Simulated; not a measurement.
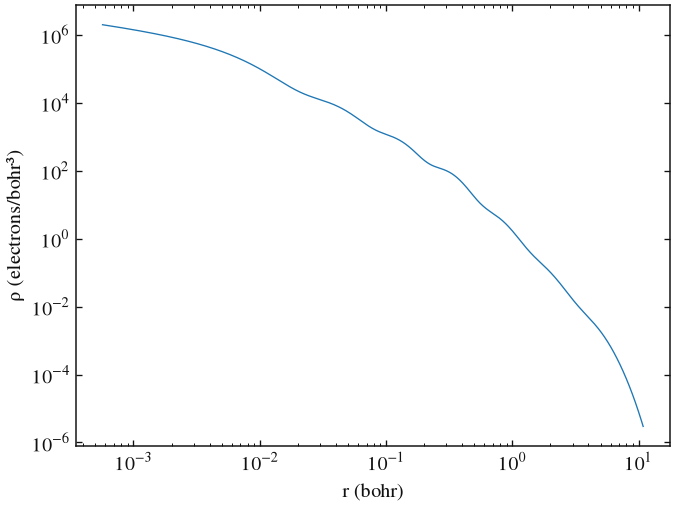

The neutral radium atom; electrons: [Xe] 4f14 5d10 6s1 6p6 6d1 7s2. Level of theory: scalar-relativistic Kohn-Sham, PBE, spin-unpolarised, spherical densities, point nucleus. Computed with the in-house radial solver.

The plot shows the electron density ρ(r) on a logarithmic scale.

**What does the plot show?**

The density falls from 2.0×10⁶ electrons/bohr³ at the inner end (r = 0.00057 bohr) to 0.001 at r = 5.60 bohr, a common measure of the size of an atom or ion. The steps in the slope mark the shells; the radial density has its minima at 0.018, 0.080 and 0.22 bohr.

The run behind this took 0.26 s of wall time on one thread (processor not recorded).
